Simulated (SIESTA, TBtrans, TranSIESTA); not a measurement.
# Transport through 7 atomic layers of GaAs(001), As-terminated, between Ag(100) leads (relaxed at zero bias, lead layers held), part 2 of 4

Which level of theory is enough for the transmission of 7 atomic layers of GaAs(001), As-terminated, between Ag(100) leads (relaxed at zero bias, lead layers held)? The current runs along the third cell vector; the first and last atoms are layers of the leads.

SIESTA 5.4.2, TranSIESTA 5.4.2 and TBtrans 5.4.2; PBE, numerical atomic orbitals (DZP), PseudoDojo norm-conserving files converted to PSML; other levels are named step by step (the session's first sound run).

So far. Step 2 (Relaxing the channel): The path lists 6 of the run's 7 geometries; the energy of the last one is missing from the table. From the first geometry to the last the energy changes by -0.126 eV. Step 3 (The electrode): SIESTA lists orbital radii in bohr. The longest on the lead's atoms, 6.90 bohr, is 3.65 Å, so two such orbitals overlap up to 7.30 Å; the nearest atoms of layers two apart are 10.58 Å apart. The projectors of the pseudopotentials let the Hamiltonian reach a little farther than the overlap.

## Step 4: Self-consistent junction, 0 V

This step: PBE, numerical atomic orbitals (DZP), PseudoDojo norm-conserving files converted to PSML; open system by non-equilibrium Green functions (TranSIESTA 5.4.2).

System of this step: 7 atomic layers of GaAs(001), As-terminated, between Ag(100) leads as built, then relaxed. The cell holds 33 atoms: 26 Ag, 4 As and 3 Ga. Cell: a = 4.150 Å, b = 4.150 Å, c = 36.882 Å, α = 90.0°, β = 90.0°, γ = 90.0°. Regions: left electrode layer, 8 atoms (8 Ag); scattering region, 17 atoms (10 Ag, 4 As and 3 Ga); right electrode layer, 8 atoms (8 Ag). The structure's axis is c.

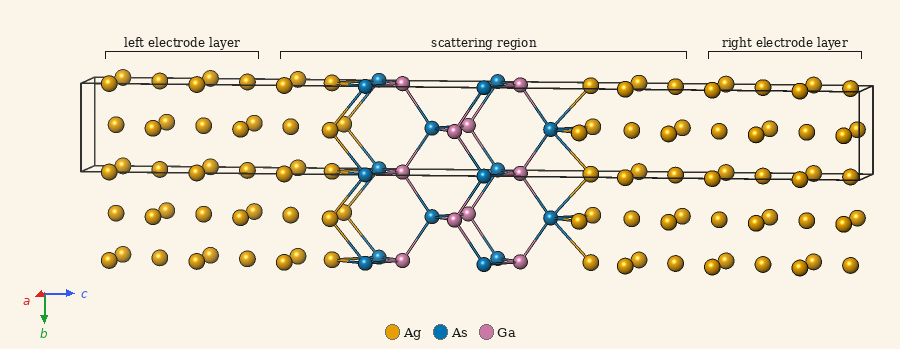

The cell of this step (silver orange, arsenic blue, gallium pink). 1×2×1 cells are drawn. Some periodic images of atoms are drawn too.

Now the junction itself. A periodic cycle gives a start, then the density is found from Green functions with open boundaries, summed on a complex contour that starts below the deepest valence shell.

File DEV.fdf:

```
SystemLabel DEV
NumberOfAtoms 33
NumberOfSpecies 3
%block ChemicalSpeciesLabel
  1 47 Ag
  2 33 As
  3 31 Ga
%endblock ChemicalSpeciesLabel
LatticeConstant 1.0 Ang
%block LatticeVectors
  4.150000 0.000000 0.000000
  0.000000 4.150000 0.000000
  0.000000 0.000000 36.881626
%endblock LatticeVectors
AtomicCoordinatesFormat Ang
%block AtomicCoordinatesAndAtomicSpecies
  0.000000 0.000000 1.037500 1
  2.075000 2.075000 1.037500 1
  2.075000 0.000000 3.112500 1
  0.000000 2.075000 3.112500 1
  0.000000 0.000000 5.187500 1
  2.075000 2.075000 5.187500 1
  2.075000 0.000000 7.262500 1
  0.000000 2.075000 7.262500 1
  -0.000000 0.000000 9.331984 1
  2.075000 2.075000 9.315241 1
  2.075000 -0.000000 11.273173 1
  0.000000 2.075000 11.503362 1
  -0.000000 0.000000 13.172940 2
  2.075000 0.000000 14.614637 3
  2.075000 2.075000 16.009244 2
  0.000000 2.075000 17.403335 3
  -0.000000 -0.000000 18.797864 2
  2.075000 -0.000000 20.193042 3
  2.075000 2.075000 21.634098 2
  2.075000 0.000000 23.536852 1
  0.000000 2.075000 23.306072 1
  -0.000000 -0.000000 25.492408 1
  2.075000 2.075000 25.479023 1
  2.075000 -0.000000 27.551442 1
  0.000000 2.075000 27.550802 1
  0.000000 0.000000 29.619126 1
  2.075000 2.075000 29.619126 1
  2.075000 0.000000 31.694126 1
  0.000000 2.075000 31.694126 1
  0.000000 0.000000 33.769126 1
  2.075000 2.075000 33.769126 1
  2.075000 0.000000 35.844126 1
  0.000000 2.075000 35.844126 1
%endblock AtomicCoordinatesAndAtomicSpecies
XC.Functional GGA
XC.Authors PBE
PAO.BasisSize DZP
PAO.EnergyShift 0.01 Ry
PAO.SplitNorm 0.15
Mesh.Cutoff 300 Ry
ElectronicTemperature 300 K
Spin non-polarized
MaxSCFIterations 200
SCF.MustConverge true
SCF.DM.Tolerance 0.002
SCF.H.Tolerance 0.03 eV
TS.SCF.DM.Tolerance 0.0001
TS.SCF.H.Tolerance 2.205e-04 Ry
SCF.Mixer.Method Pulay
SCF.Mixer.Weight 0.05
SCF.Mixer.History 10
WriteMullikenPop 1
%block kgrid.MonkhorstPack
  6 0 0 0.0
  0 6 0 0.0
  0 0 2 0.0
%endblock kgrid.MonkhorstPack
%block TS.Elecs
  Left
  Right
%endblock TS.Elecs
%block TS.Elec.Left
  HS ELEC.TSHS
  DM-init bulk
  chemical-potential Left
  semi-inf-direction -A3
  electrode-position 1
  bulk true
  Eta 0.0001 eV
  Out-of-core true
  tbt.Out-of-core false
%endblock TS.Elec.Left
%block TS.Elec.Right
  HS ELEC.TSHS
  DM-init bulk
  chemical-potential Right
  semi-inf-direction +A3
  electrode-position end -1
  bulk true
  Eta 0.0001 eV
  Out-of-core true
  tbt.Out-of-core false
%endblock TS.Elec.Right
%block TS.ChemPots
  Left
  Right
%endblock TS.ChemPots
%block TS.ChemPot.Left
  mu V/2
  contour.eq
    begin
      C-Left
      T-Left
    end
%endblock TS.ChemPot.Left
%block TS.Contour.C-Left
  part circle
  from -110.0 eV + V/2 to -10 kT + V/2
  points 40
  method g-legendre
%endblock TS.Contour.C-Left
%block TS.Contour.T-Left
  part tail
  from prev to inf
  points 10
  method g-fermi
%endblock TS.Contour.T-Left
%block TS.ChemPot.Right
  mu -V/2
  contour.eq
    begin
      C-Right
      T-Right
    end
%endblock TS.ChemPot.Right
%block TS.Contour.C-Right
  part circle
  from -110.0 eV - V/2 to -10 kT - V/2
  points 40
  method g-legendre
%endblock TS.Contour.C-Right
%block TS.Contour.T-Right
  part tail
  from prev to inf
  points 10
  method g-fermi
%endblock TS.Contour.T-Right
TS.Elecs.Neglect.Principal true
TS.Contours.Eq.Pole 2.5 eV
%block TS.Contours.nEq
  neq
%endblock TS.Contours.nEq
%block TS.Contour.nEq.neq
  part line
  from -|V|/2 - 5 kT to |V|/2 + 5 kT
  delta 0.02 eV
  method mid-rule
%endblock TS.Contour.nEq.neq
Diag.ParallelOverK true
SaveElectrostaticPotential true
DM.UseSaveDM true
SolutionMethod transiesta
TS.Voltage 0 eV
TS.SCF.dQ.Converge false
TS.Contours.nEq.Eta 0.005 eV
```

Started as:

```sh
$ OMP_NUM_THREADS=1 mpirun -n 4 siesta DEV.fdf > dzp.scf0.out
```

Output:

```text
[set-up: chosen lines alone; mixer, timer, moment and ruler lines and repeats of a warning are left out throughout]
                           *  WELCOME TO SIESTA  *
reinit: Reading from file DEV.fdf
reinit: System Label: DEV
Semicore shell(s) with  8 electrons included in the valence for Ag
Semicore shell(s) with 10 electrons included in the valence for As
Semicore shell(s) with 10 electrons included in the valence for Ga
# WARNING: This information might be incomplete!
siesta: System type = bulk
initatomlists: Number of atoms, orbitals, and projectors:     33   620   594
redata: Spin configuration                          = none
redata: Mesh Cutoff                                 =   300.0000 Ry
redata: Max. number of SCF Iter                     =      200
Total number of electrons:   593.000000
siesta: k-grid: Number of k-points = 46
Electrode: Left has very few k-points in the semi-infinite direction, at least 20 is recommended.
ts: Voltage                                         =    0.0000 Volts
ts: Electronic temperature                          =  300.000000 K
ts: Solution method                                 =    BTD
ts:           >> Electrodes <<
ts: >> Left
ts:   Semi-infinite direction for electrode         = negative wrt. E3
ts:   Chemical shift                                =    0.000000 eV
ts:   Electronic temperature                        =  300.000000 K
ts:   Bulk H, S in electrode region                 =    T
ts: >> Right
ts:   Semi-infinite direction for electrode         = positive wrt. E3
ts:   Chemical shift                                =    0.000000 eV
ts:   Electronic temperature                        =  300.000000 K
ts:   Bulk H, S in electrode region                 =    T
ts:            >> Residual contour <<
ts:    Number of poles                              =   16
ts:          >> Equilibrium contour <<
 Left principal cell is perfect!
 Right principal cell is perfect!
Attempting to read DM, EDM from TSDE file... Failed...
Attempting to read DM from file... Failed...
transiesta: Initialization run using siesta
InitMesh: MESH = 48 x 48 x 400 = 921600
InitMesh: Mesh cutoff (required, used) =   300.000   325.089 Ry
[...]
iscf     Eharris(eV)        E_KS(eV)     FreeEng(eV)     dDmax    Ef(eV) dHmax(eV)
   scf:    1  -125409.042583  -126762.923954  -126762.949913  1.307214 -0.887746266.580982
   scf:    2   -96075.786991  -118185.520862  -118185.582993  2.015349  5.028121**********
   scf:    3  -128210.013339  -127323.811143  -127323.834570  2.192448 -0.674725 57.446240
   scf:    4  -127390.900609  -127363.693515  -127363.719989  0.155622 -0.887701 29.890974
   scf:    5  -127377.430524  -127371.816230  -127371.842613  0.084930 -1.043728 37.405330
   scf:    6  -127382.094598  -127378.440821  -127378.466535  0.058840 -1.148558 38.683487
   scf:    7  -127448.322887  -127423.829323  -127423.849981  0.496439 -2.402787 12.899368
   scf:    8  -127426.635021  -127425.860881  -127425.879446  0.086442 -2.639189  3.575255
   scf:    9  -127425.848369  -127425.938669  -127425.958700  0.015953 -2.709326  3.334934
   scf:   10  -127426.048305  -127426.012586  -127426.033355  0.015545 -2.717033  3.216318
   scf:   11  -127423.516598  -127425.368043  -127425.386689  0.033343 -2.643173 11.177116
   scf:   12  -127426.331384  -127426.038917  -127426.058332  0.011233 -2.707423  3.322441
   scf:   13  -127425.952107  -127426.074837  -127426.095146  0.006449 -2.737474  2.003004
   scf:   14  -127426.104179  -127426.091405  -127426.111563  0.001917 -2.735866  1.253597
   scf:   15  -127426.097075  -127426.102304  -127426.122128  0.005375 -2.737080  0.427178
   scf:   16  -127426.103549  -127426.103017  -127426.122856  0.000710 -2.739240  0.250271
   scf:   17  -127426.103640  -127426.103559  -127426.123401  0.002620 -2.745506  0.031351
   scf:   18  -127426.103606  -127426.103589  -127426.123425  0.000394 -2.745610  0.034748
   scf:   19  -127426.103710  -127426.103652  -127426.123470  0.000954 -2.747143  0.020702
SCF Convergence by DM+H criterion
max |DM_out - DM_in|         :     0.0009542230
max |H_out - H_in|      (eV) :     0.0207021487
SCF cycle converged after 19 iterations
[...]
*  WELCOME TO TRANSIESTA  *
[...]
transiesta: Initializing bulk DM in electrodes.
[...]
transiesta: Charge distribution, target =    593.00000
Total charge                  [Q]  :    593.01000
Device                        [D]  :    288.28291
Left                          [E1] :   151.30580
Left                 / device [C1] :     0.71430
Right                         [E2] :   151.30580
Right                / device [C2] :     0.70699
Other                         [O]  :      0.69420
Excess charge                [dQ]  :  1.00047E-02
ts-q:         D        E1        C1        E2        C2         dQ
ts-q:   288.480   151.306     1.056   151.306     0.945  0.786E+00
[...]
iscf     Eharris(eV)        E_KS(eV)     FreeEng(eV)     dDmax    Ef(eV) dHmax(eV)
ts-scf:    1  -149641.994578  -149637.117214  -149637.117214  0.132919 -2.747143  8.934288
ts-q:   343.234   151.306  -113.596   151.306     0.486 -0.596E+02
ts-scf:    2     8572.990377   -98263.049594   -98263.049594 30.269540 -2.747143**********
[... further lines left out ...]
ts-q:   288.217   151.306     0.689   151.306     0.714 -0.743E-01
ts-scf:   16  -149626.106774  -149627.901500  -149627.901500  0.016764 -2.747143  1.858088
ts-q:   288.234   151.306     0.755   151.306     0.724  0.188E-01
ts-scf:   17  -149630.923818  -149629.444752  -149629.444752  0.014117 -2.747143  0.276172
ts-q:   288.231   151.306     0.753   151.306     0.722  0.117E-01
ts-scf:   18  -149629.456996  -149629.451516  -149629.451516  0.001586 -2.747143  0.218312
ts-q:   288.231   151.306     0.744   151.306     0.728  0.871E-02
ts-scf:   19  -149629.191009  -149629.323155  -149629.323155  0.001885 -2.747143  0.197845
ts-q:   288.230   151.306     0.741   151.306     0.724  0.758E-03
ts-scf:   20  -149629.220559  -149629.272614  -149629.272614  0.000923 -2.747143  0.235182
ts-q:   288.232   151.306     0.749   151.306     0.724  0.100E-01
ts-scf:   21  -149629.577001  -149629.424779  -149629.424779  0.001695 -2.747143  0.053753
ts-q:   288.230   151.306     0.743   151.306     0.723  0.160E-02
ts-scf:   22  -149629.084231  -149629.255516  -149629.255516  0.001146 -2.747143  0.139793
ts-q:   288.231   151.306     0.746   151.306     0.724  0.729E-02
ts-scf:   23  -149629.404500  -149629.329686  -149629.329686  0.000806 -2.747143  0.014246
ts-q:   288.232   151.306     0.748   151.306     0.724  0.992E-02
ts-scf:   24  -149629.399464  -149629.364395  -149629.364395  0.000379 -2.747143  0.045263
ts-q:   288.232   151.306     0.747   151.306     0.724  0.783E-02
ts-scf:   25  -149629.306473  -149629.335619  -149629.335619  0.000290 -2.747143  0.001475
ts-q:   288.232   151.306     0.747   151.306     0.724  0.769E-02
ts-scf:   26  -149629.335939  -149629.335791  -149629.335791  0.000054 -2.747143  0.003116
ts-q:   288.232   151.306     0.747   151.306     0.724  0.776E-02
ts-scf:   27  -149629.341122  -149629.338451  -149629.338451  0.000020 -2.747143  0.001136
SCF Convergence by DM+H criterion
max |DM_out - DM_in|         :     0.0000203858
max |H_out - H_in|      (eV) :     0.0011364732
     Q(TS) - Q(dev)          :     0.0077607797
SCF cycle converged after 27 iterations
[...]
siesta: E_KS(eV) =          -127426.0081
[...]
Max    1.219495    constrained
[...]
Max    1.219495    constrained
[...]
transiesta: Charge distribution, target =    593.00000
Total charge                  [Q]  :    593.00776
Device                        [D]  :    288.23155
Left                          [E1] :   151.30580
Left                 / device [C1] :     0.74684
Right                         [E2] :   151.30580
Right                / device [C2] :     0.72357
Other                         [O]  :      0.69420
Excess charge                [dQ]  :  7.76078E-03
[...]
siesta: Final energy (eV):
siesta:  Band Struct. =  -18269.383367
siesta:       Kinetic =   50906.700299
siesta:       Hartree =   92315.482974
siesta:         Edftu =       0.000000
siesta:       Eso     =       0.000000
siesta:    Ext. field =       0.000000
siesta:         Exch. =  -19557.598992
siesta:         Corr. =   -1117.695658
siesta:     Bulk bias =       0.000000
siesta:   Exch.-corr. =  -20675.294650
siesta:  Ion-electron = -237249.657997
siesta:       Ion-ion =  -12723.238724
siesta:       Ekinion =       0.000000
siesta: D3 dispersion =       0.000000
siesta:         Total = -127426.008098
ts:         E-dN  =       0.000000
ts:     Band Stru =   -8431.029962
ts:       Kinetic =   27856.346814
ts:      Ion-elec = -236402.634865
ts:         Total = -149629.338451
siesta:         Fermi =      -2.747143
[...]
WARNING: BASIS_ENTHALPY and BASIS_HARRIS_ENTHALPY files are deprecated. They will be removed in future releases.
[...]
Job completed
Job completed
```

Elapsed: 9.1 min, on 4 MPI ranks of Arm Neoverse V2, shared host; peak memory 1.5 GiB.

Numbers from this step:

```
orbitals                         : 620
excess charge of the open region : 0.00776 e
```

The open region is not held to a fixed charge; it ends 0.0078 electron over neutrality, which is small.

## Step 5: T(E) at 0 V

This step: PBE, numerical atomic orbitals (DZP), PseudoDojo norm-conserving files converted to PSML; open system by non-equilibrium Green functions (TBtrans 5.4.2).

T(E) comes from the Green function of the saved Hamiltonian with both leads attached, energy by energy.

File TBT.fdf:

```
TS.Voltage 0 eV
%block TBT.k
  12 0 0 0.0
  0 12 0 0.0
  0 0 1 0.0
%endblock TBT.k
%block TBT.Contour.line
  from -0.62 eV to 0.62 eV
  delta 0.04 eV
  method mid-rule
%endblock TBT.Contour.line
TBT.T.Bulk true
TBT.DOS.Gf true
TBT.T.Eig 0
TBT.Elecs.Eta 0.0001 eV
%include DEV.fdf
```

Started as:

```sh
$ OMP_NUM_THREADS=1 mpirun -n 4 tbtrans TBT.fdf > dzp.tbt0.out
```

Output:

```text
[set-up: chosen lines alone; mixer, timer, moment and ruler lines and repeats of a warning are left out throughout]
                           *  WELCOME TO TBtrans  *
reinit: Reading from file TBT.fdf
reinit: System Label: DEV
tbt: Number of transport k-points = 74
tbt: Electronic temperature (reference)             =  300.0000 K
tbt: No applied bias
tbt:           >> Electrodes <<
tbt: >> Left
tbt:   Chemical shift                               =    0.000000 eV
tbt:   Electronic temperature                       =  300.000000 K
tbt:   Electrode self-energy imaginary Eta          =  0.1000E-03 eV
tbt: >> Right
tbt:   Chemical shift                               =    0.000000 eV
tbt:   Electronic temperature                       =  300.000000 K
tbt:   Electrode self-energy imaginary Eta          =  0.1000E-03 eV
ts:              >> TBtrans contour <<
 Left principal cell is perfect!
 Right principal cell is perfect!
Region (17): [A]-device
  [ 9 -- 25 ]
  [ 1 -- 8 ]
  [ 9 -- 14 ]
  [ 26 -- 33 ]
  [ 19 -- 25 ]
Region (3): [TRI] device region
tbt: [memory] sum of electrode and sparse: 12.906 MB
tbt: Estimated file size of DEV.TBT.nc: 5.461 MB
[...]
Currents (ensure entire Fermi function window):
Left -> Right, V [V] / I [A]:  0.00000     V /  0.00000     A
Left -> Right, V [V] / P [W]:  0.00000     V /  0.00000     W
```

It took 3.3 min on 4 MPI ranks; peak memory 0.23 GiB.

Numbers from this step:

| Property | Result |
| --- | --- |
| transmission at the Fermi level | 0.1613 |
| open channels of the lead | 1.840 |
| conductance | 0.1540 G₀ |
| conductance per area | 6.93e13 S/m² |

One spin. The transmission by energy, zero at the Fermi level:

```
energy (eV)  transmission
     -0.600         0.243
     -0.480         0.178
     -0.320         0.185
     -0.200         0.146
     -0.080         0.137
      0.000         0.161
      0.080         0.155
      0.120         0.172
      0.200         0.150
      0.240         0.180
      0.320         0.193
      0.480         0.188
      0.600         0.205
```

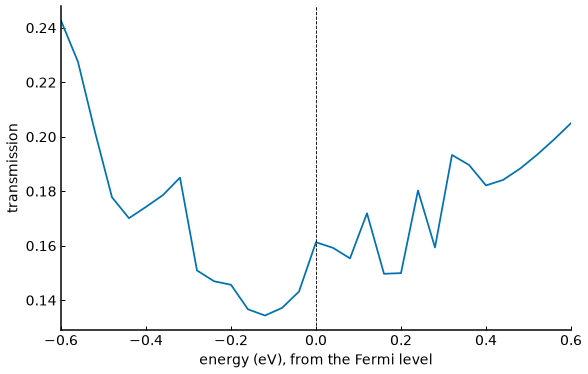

Transmission, plotted against energy.

At the mean Fermi level; k in fractions of b1, b2. Transmission by k, the first 40 of 74 rows:

```
      k1       k2    weight         t
 -0.4167        0   0.01389    0.6959
 -0.3333        0   0.01389    0.5679
   -0.25        0   0.01389    0.4619
 -0.1667        0   0.01389  0.001119
-0.08333        0   0.01389    0.5429
       0        0  0.006944    0.9997
     0.5        0  0.006944    0.7658
 -0.4167  0.08333   0.01389    0.2234
 -0.3333  0.08333   0.01389    0.1968
   -0.25  0.08333   0.01389    0.1565
 -0.1667  0.08333   0.01389    0.2173
-0.08333  0.08333   0.01389    0.6227
       0  0.08333   0.01389    0.5645
 0.08333  0.08333   0.01389    0.6227
  0.1667  0.08333   0.01389    0.2173
    0.25  0.08333   0.01389    0.1565
  0.3333  0.08333   0.01389    0.1968
  0.4167  0.08333   0.01389    0.2234
     0.5  0.08333   0.01389    0.2392
 -0.4167   0.1667   0.01389   0.05301
 -0.3333   0.1667   0.01389   0.05145
   -0.25   0.1667   0.01389   0.03614
 -0.1667   0.1667   0.01389   0.04664
-0.08333   0.1667   0.01389    0.2258
       0   0.1667   0.01389  0.001039
 0.08333   0.1667   0.01389    0.2258
  0.1667   0.1667   0.01389   0.04664
    0.25   0.1667   0.01389   0.03614
  0.3333   0.1667   0.01389   0.05145
  0.4167   0.1667   0.01389   0.05301
     0.5   0.1667   0.01389   0.03557
 -0.4167     0.25   0.01389  0.007492
 -0.3333     0.25   0.01389  0.007624
   -0.25     0.25   0.01389  0.003126
 -0.1667     0.25   0.01389    0.0379
-0.08333     0.25   0.01389     0.153
       0     0.25   0.01389    0.4439
 0.08333     0.25   0.01389     0.153
  0.1667     0.25   0.01389    0.0379
    0.25     0.25   0.01389  0.003126
```

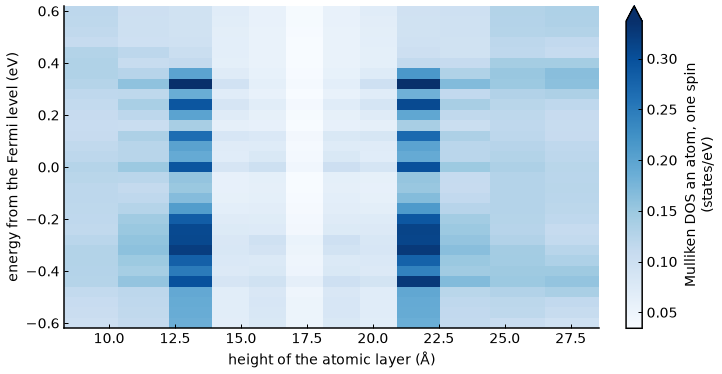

Mulliken DOS an atom, one spin over height of the atomic layer and energy from the Fermi level.

One spin. Table of open channels of the lead by energy, zero at the Fermi level:

```
energy (eV)  open channels of the lead
     -0.600                       1.67
     -0.480                       1.76
     -0.320                       1.81
     -0.200                       1.84
     -0.080                       1.84
      0.000                       1.84
      0.080                       1.84
      0.200                       1.81
      0.320                       1.92
      0.480                       1.87
      0.600                       1.92
```

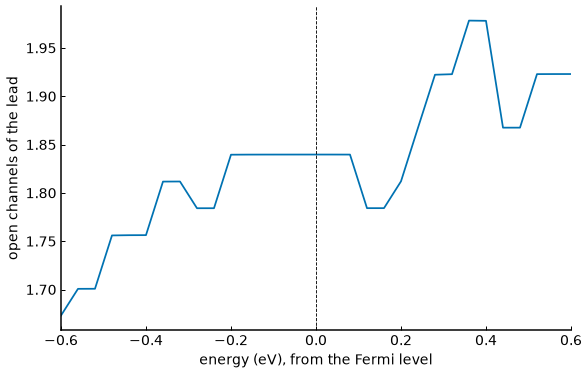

Open channels of the lead against energy.

One spin; device region. The density of states, device by energy, zero at the Fermi level; read off at these points:

```
energy (eV)  density of states, device (states/eV)
     -0.600                                   1.77
     -0.480                                   1.98
     -0.440                                   2.56
     -0.320                                   2.48
     -0.200                                   2.20
     -0.080                                   1.76
      0.000                                   2.37
      0.080                                   1.94
      0.200                                   1.84
      0.240                                   2.21
      0.320                                   2.72
      0.480                                   1.54
      0.600                                   1.63
```

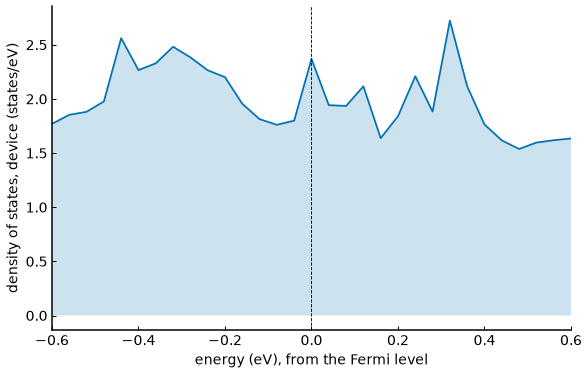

Density of states, device, plotted against energy.

The conductance is 0.154 G0. By hand: With G0 = 2e²/h = 77.48 µS, G = 0.154 × 77.48 µS = 11.9 µS, a resistance of 83.8 kΩ a cell. Per area that is a resistance of 0.0144 Ω µm², or 13.2 fΩ m² once the contact resistance of the lead's 1.838 channels (thermal mean) is taken off.

(Part 2 of 4 ends here.)

[Logs are printed without paths, hosts, clocks, repeated set-up lines and the standing remarks that a program may print on its own settings, such as how far it seeks lower states.]

[Hosts, paths, dates, database ids (printed as entryN), source tags and the programs' standing remarks are cut or masked in the printed files.]

[The hand estimate by Mott's formula is printed only where it lies within 25 % of the full integral.]
